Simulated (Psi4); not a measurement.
C3H4FN: interaction calculation (part 1 of 2)

System: C3H4FN.
Method: SAPT0/jun-cc-pV(D+d)Z, RHF (Psi4 1.11).

The geometry comes from this level: GFN2-xTB.

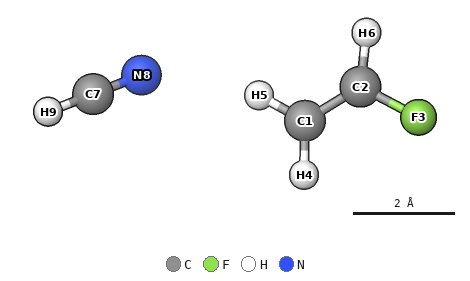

Fig. 1: The input geometry (ball-and-stick view, seen on its broad side; atoms are numbered from 1 in the order of the input). Bond lengths as drawn: C–C 1.31 Å, C–F 1.35 Å, C–H 1.06 to 1.08 Å and C–N 1.14 Å.

### Input (calc.py)
```python
import psi4

psi4.set_memory(1600000000)
psi4.set_num_threads(1)
psi4.set_output_file('output.dat', False)

geom = psi4.geometry("""
0 1
C      0.164630    -0.921190     0.529380
C      0.932560    -1.032370     1.589720
F      0.725520    -1.977020     2.525220
H     -0.664310    -1.588030     0.368990
H      0.344950    -0.157390    -0.202940
H      1.783290    -0.414040     1.836270
--
0 1
C     -1.117350     2.042410    -2.224490
N     -0.210860     1.498210    -1.804430
H     -1.958440     2.549410    -2.617730
symmetry c1
no_reorient
no_com
""")

psi4.set_options({
    'basis': 'jun-cc-pV(D+d)Z',
    'scf_type': 'df',
    'freeze_core': 'true',
    'print': 2,
    'diis_max_vecs': 5,
    'df_basis_mp2': 'def2-tzvp-ri',
})

energy_value = psi4.energy("sapt0")
print(f'sapt0 energy: {energy_value:.10f} Eh')
for k, v in sorted(psi4.core.scalar_variables().items()):
    print(f'{k:45s} {v:18.10f}')
```

Run as:
```bash
python calc.py
```

### Log
```
Psi4 1.11 release

   => Loading Basis Set <=

    Name: JUN-CC-PV(D+D)Z
    Role: ORBITAL
    Keyword: BASIS

   => Loading Basis Set <=

    Name: JUN-CC-PV(D+D)Z
    Role: ORBITAL
    Keyword: BASIS

  //>>>>>>>>>>>>>>>>>>>>>>>>>>>>>>>>>>>//
  //              Dimer HF             //
  //<<<<<<<<<<<<<<<<<<<<<<<<<<<<<<<<<<<//

   => Loading Basis Set <=

    Name: JUN-CC-PV(D+D)Z
    Role: ORBITAL
    Keyword: BASIS

         ---------------------------------------------------------
                                   SCF
                              RHF Reference
                        1 Threads,   1525 MiB Core
         ---------------------------------------------------------

  ==> Geometry <==

    Molecular point group: c1
    Full point group: C1

    Geometry (in Angstrom), charge = 0, multiplicity = 1:

       Center              X                  Y                   Z               Mass
    ------------   -----------------  -----------------  -----------------  -----------------
         C            0.164630000000    -0.921190000000     0.529380000000    12.000000000000
         C            0.932560000000    -1.032370000000     1.589720000000    12.000000000000
         F            0.725520000000    -1.977020000000     2.525220000000    18.998403162730
         H           -0.664310000000    -1.588030000000     0.368990000000     1.007825032230
         H            0.344950000000    -0.157390000000    -0.202940000000     1.007825032230
         H            1.783290000000    -0.414040000000     1.836270000000     1.007825032230
         C           -1.117350000000     2.042410000000    -2.224490000000    12.000000000000
         N           -0.210860000000     1.498210000000    -1.804430000000    14.003074004430
         H           -1.958440000000     2.549410000000    -2.617730000000     1.007825032230

  Running in c1 symmetry.

  Rotational constants: A =      1.20585  B =      0.03428  C =      0.03380 [cm^-1]
  Rotational constants: A =  36150.54678  B =   1027.57279  C =   1013.17027 [MHz]
  Nuclear repulsion =  129.641518965066894

  Charge       = 0
  Multiplicity = 1
  Electrons    = 38
  Nalpha       = 19
  Nbeta        = 19

  ==> Algorithm <==

  SCF Algorithm Type is DF.
  DIIS enabled.
  MOM disabled.
  Fractional occupation disabled.
  Guess Type is SAD.
  Energy threshold   = 1.00e-08
  Density threshold  = 1.00e-08
  Integral threshold = 1.00e-12

  ==> Primary Basis <==

  -AO BASIS SET INFORMATION:
    Name                   = JUN-CC-PV(D+D)Z
    Blend                  = JUN-CC-PV(D+D)Z
    Total number of shells = 52
    Number of primitives   = 140
    Number of AO           = 115
    Number of SO           = 110
    Maximum AM             = 2
    Spherical Harmonics    = TRUE

  -Contraction Scheme:
    Atom   Type   All Primitives // Shells:
   ------ ------ --------------------------
       1     C     18s 5p 1d // 4s 3p 1d
       2     C     18s 5p 1d // 4s 3p 1d
       3     F     18s 5p 1d // 4s 3p 1d
       4     H     4s 1p // 2s 1p
       5     H     4s 1p // 2s 1p
       6     H     4s 1p // 2s 1p
       7     C     18s 5p 1d // 4s 3p 1d
       8     N     18s 5p 1d // 4s 3p 1d
       9     H     4s 1p // 2s 1p

   => Loading Basis Set <=

    Name: (JUN-CC-PV(D+D)Z AUX)
    Role: JKFIT
    Keyword: DF_BASIS_SCF

  ==> Integral Setup <==

  DFHelper Memory: AOs need 0.045 GiB; user supplied 1.118 GiB.
  SCF_SUBTYPE=INCORE selected. In-core MEM_DF algorithm will be used.
  Using in-core AOs.

  ==> MemDFJK: Density-Fitted J/K Matrices <==

    J tasked:                   Yes
    K tasked:                   Yes
    wK tasked:                   No
    Memory [MiB]:              1144
    Algorithm:                 Core
    Schwarz Cutoff:           1E-12
    Mask sparsity (%):       6.8595
    Fitting Condition:        1E-10

   => Auxiliary Basis Set <=

  -AO BASIS SET INFORMATION:
    Name                   = (JUN-CC-PV(D+D)Z AUX)
    Blend                  = JUN-CC-PVDZ-JKFIT
    Total number of shells = 171
    Number of primitives   = 171
    Number of AO           = 555
    Number of SO           = 487
    Maximum AM             = 3
    Spherical Harmonics    = TRUE

  -Contraction Scheme:
    Atom   Type   All Primitives // Shells:
   ------ ------ --------------------------
       1     C     11s 8p 6d 2f // 11s 8p 6d 2f
       2     C     11s 8p 6d 2f // 11s 8p 6d 2f
       3     F     11s 8p 6d 2f // 11s 8p 6d 2f
       4     H     4s 3p 2d // 4s 3p 2d
       5     H     4s 3p 2d // 4s 3p 2d
       6     H     4s 3p 2d // 4s 3p 2d
       7     C     11s 8p 6d 2f // 11s 8p 6d 2f
       8     N     11s 8p 6d 2f // 11s 8p 6d 2f
       9     H     4s 3p 2d // 4s 3p 2d

  Minimum eigenvalue in the overlap matrix is 3.5906237801E-04.
  Reciprocal condition number of the overlap matrix is 5.1006521149E-05.
    Using symmetric orthogonalization.

  ==> Pre-Iterations <==

  SCF Guess: Superposition of Atomic Densities via on-the-fly atomic UHF (no occupation information).

   -------------------------
    Irrep   Nso     Nmo
   -------------------------
     A        110     110
   -------------------------
    Total     110     110
   -------------------------

  ==> Iterations <==

                           Total Energy        Delta E     RMS |[F,P]|

   @DF-RHF iter SAD:  -268.14654444538166   -2.68147e+02   0.00000e+00
   @DF-RHF iter   1:  -269.66251793186177   -1.51597e+00   4.42307e-03 DIIS/ADIIS
   @DF-RHF iter   2:  -269.74186238537794   -7.93445e-02   2.98910e-03 DIIS/ADIIS
   @DF-RHF iter   3:  -269.78699302412565   -4.51306e-02   5.74375e-04 DIIS/ADIIS
   @DF-RHF iter   4:  -269.78921346553176   -2.22044e-03   1.86514e-04 DIIS/ADIIS
   @DF-RHF iter   5:  -269.78951032749563   -2.96862e-04   4.76312e-05 DIIS
   @DF-RHF iter   6:  -269.78953005528444   -1.97278e-05   1.54913e-05 DIIS
   @DF-RHF iter   7:  -269.78953384936568   -3.79408e-06   7.65197e-06 DIIS
   @DF-RHF iter   8:  -269.78953468313603   -8.33770e-07   2.36876e-06 DIIS
   @DF-RHF iter   9:  -269.78953475460281   -7.14668e-08   9.94061e-07 DIIS
   @DF-RHF iter  10:  -269.78953476052419   -5.92138e-09   3.96934e-07 DIIS
   @DF-RHF iter  11:  -269.78953476207215   -1.54796e-09   1.90616e-07 DIIS
   @DF-RHF iter  12:  -269.78953476236120   -2.89049e-10   4.85307e-08 DIIS
   @DF-RHF iter  13:  -269.78953476238325   -2.20552e-11   1.98424e-08 DIIS
   @DF-RHF iter  14:  -269.78953476238723   -3.97904e-12   7.01978e-09 DIIS
  Energy and wave function converged.

  ==> Post-Iterations <==

    Orbital Energies [Eh]
    ---------------------

    Doubly Occupied:

       1A    -26.305602     2A    -15.615671     3A    -11.319567
       4A    -11.310314     5A    -11.226212     6A     -1.619421
       7A     -1.260661     8A     -1.042804     9A     -0.826574
      10A     -0.822979    11A     -0.725571    12A     -0.677572
      13A     -0.672345    14A     -0.604186    15A     -0.567140
      16A     -0.543044    17A     -0.512747    18A     -0.511825
      19A     -0.372687

    Virtual:

      20A      0.057390    21A      0.074077    22A      0.077078
      23A      0.078553    24A      0.084543    25A      0.109560
      26A      0.118521    27A      0.121147    28A      0.128098
      29A      0.147302    30A      0.172333    31A      0.189298
      32A      0.209521    33A      0.228954    34A      0.231600
      35A      0.257956    36A      0.260452    37A      0.265643
      38A      0.279612    39A      0.312598    40A      0.332644
      41A      0.337144    42A      0.344093    43A      0.357145
      44A      0.392830    45A      0.397770    46A      0.473861
      47A      0.522916    48A      0.556133    49A      0.587951
      50A      0.745098    51A      0.789123    52A      0.800125
      53A      0.814240    54A      0.824811    55A      0.872462
      56A      0.883804    57A      0.918699    58A      0.935681
      59A      0.999162    60A      1.050803    61A      1.105653
      62A      1.137943    63A      1.163873    64A      1.171723
      65A      1.179326    66A      1.222836    67A      1.252408
      68A      1.265772    69A      1.315880    70A      1.318268
      71A      1.328267    72A      1.333660    73A      1.369927
      74A      1.405940    75A      1.432686    76A      1.664347
      77A      1.740605    78A      1.764356    79A      1.790026
      80A      1.795243    81A      1.817337    82A      1.853850
      83A      1.894304    84A      1.953164    85A      1.985243
      86A      1.997198    87A      2.009393    88A      2.011952
      89A      2.173764    90A      2.177345    91A      2.183689
      92A      2.283643    93A      2.317221    94A      2.330380
      95A      2.440775    96A      2.543695    97A      2.657059
      98A      2.762209    99A      2.881647   100A      2.917513
     101A      2.926178   102A      3.044258   103A      3.306894
     104A      3.372909   105A      3.587626   106A      3.998919
     107A      4.030029   108A      4.205869   109A      4.420944
     110A      4.662393

    Final Occupation by Irrep:
              A
    DOCC [    19 ]
    NA   [    19 ]
    NB   [    19 ]

  @DF-RHF Final Energy:  -269.78953476238723

   => Energetics <=

    Nuclear Repulsion Energy =            129.6415189650668935
    One-Electron Energy =                -625.7882626966950284
    Two-Electron Energy =                 226.3572089692409008
    Total Energy =                       -269.7895347623872340

Computation Completed

Properties will be evaluated at   0.000000,   0.000000,   0.000000 [a0]

Properties computed using the SCF density matrix

 Multipole Moments:

 ------------------------------------------------------------------------------------
     Multipole            Electronic (a.u.)      Nuclear  (a.u.)        Total (a.u.)
 ------------------------------------------------------------------------------------

 L = 1.  Multiply by 2.5417464519 to convert [e a0] to [Debye]
 Dipole X            :         -9.3297507            8.3869636           -0.9427871
 Dipole Y            :         13.2804708          -12.0614794            1.2189915
 Dipole Z            :        -17.8014150           16.7207125           -1.0807025
 Magnitude           :                                                    1.8822076

 ------------------------------------------------------------------------------------

	total time  =          2 seconds =       0.03 minutes

  //>>>>>>>>>>>>>>>>>>>>>>>>>>>>>>>>>>>//
  //            Monomer A HF           //
  //<<<<<<<<<<<<<<<<<<<<<<<<<<<<<<<<<<<//

  ==> Geometry <==

    Molecular point group: c1
    Full point group: C1

    Geometry (in Angstrom), charge = 0, multiplicity = 1:

       Center              X                  Y                   Z               Mass
    ------------   -----------------  -----------------  -----------------  -----------------
         C            0.164630000000    -0.921190000000     0.529380000000    12.000000000000
         C            0.932560000000    -1.032370000000     1.589720000000    12.000000000000
         F            0.725520000000    -1.977020000000     2.525220000000    18.998403162730
         H           -0.664310000000    -1.588030000000     0.368990000000     1.007825032230
         H            0.344950000000    -0.157390000000    -0.202940000000     1.007825032230
         H            1.783290000000    -0.414040000000     1.836270000000     1.007825032230
      Gh(C)          -1.117350000000     2.042410000000    -2.224490000000    12.000000000000
      Gh(N)          -0.210860000000     1.498210000000    -1.804430000000    14.003074004430
      Gh(H)          -1.958440000000     2.549410000000    -2.617730000000     1.007825032230

  Running in c1 symmetry.

  Rotational constants: A =      1.20585  B =      0.03428  C =      0.03380 [cm^-1]
  Rotational constants: A =  36150.54678  B =   1027.57279  C =   1013.17027 [MHz]
  Nuclear repulsion =   67.717926565161363

  Charge       = 0
  Multiplicity = 1
  Electrons    = 24
  Nalpha       = 12
  Nbeta        = 12

  ==> Iterations <==

                           Total Energy        Delta E     RMS |[F,P]|

   @DF-RHF iter SAD:  -176.16028145505322   -1.76160e+02   0.00000e+00
   @DF-RHF iter   1:  -176.83306777670097   -6.72786e-01   3.17915e-03 DIIS/ADIIS
   @DF-RHF iter   2:  -176.89170864680813   -5.86409e-02   1.35400e-03 DIIS/ADIIS
   @DF-RHF iter   3:  -176.90171134352542   -1.00027e-02   2.65868e-04 DIIS/ADIIS
   @DF-RHF iter   4:  -176.90247516862661   -7.63825e-04   9.91587e-05 DIIS
   @DF-RHF iter   5:  -176.90255110371174   -7.59351e-05   2.43467e-05 DIIS
   @DF-RHF iter   6:  -176.90255973034317   -8.62663e-06   9.24855e-06 DIIS
   @DF-RHF iter   7:  -176.90256109155362   -1.36121e-06   4.96757e-06 DIIS
   @DF-RHF iter   8:  -176.90256134044947   -2.48896e-07   1.38724e-06 DIIS
   @DF-RHF iter   9:  -176.90256136934818   -2.88987e-08   3.73573e-07 DIIS
   @DF-RHF iter  10:  -176.90256137048812   -1.13994e-09   1.93532e-07 DIIS
   @DF-RHF iter  11:  -176.90256137086388   -3.75763e-10   4.67104e-08 DIIS
   @DF-RHF iter  12:  -176.90256137088446   -2.05773e-11   1.73977e-08 DIIS
   @DF-RHF iter  13:  -176.90256137088770   -3.24007e-12   7.72545e-09 DIIS
  Energy and wave function converged.

  ==> Post-Iterations <==
```

Timing: the Psi4 run behind this (9 atoms in its input) took 6.9 s on one thread of Intel Xeon at 2.6 GHz (Ice Lake). The host was shared, so the time is rough.
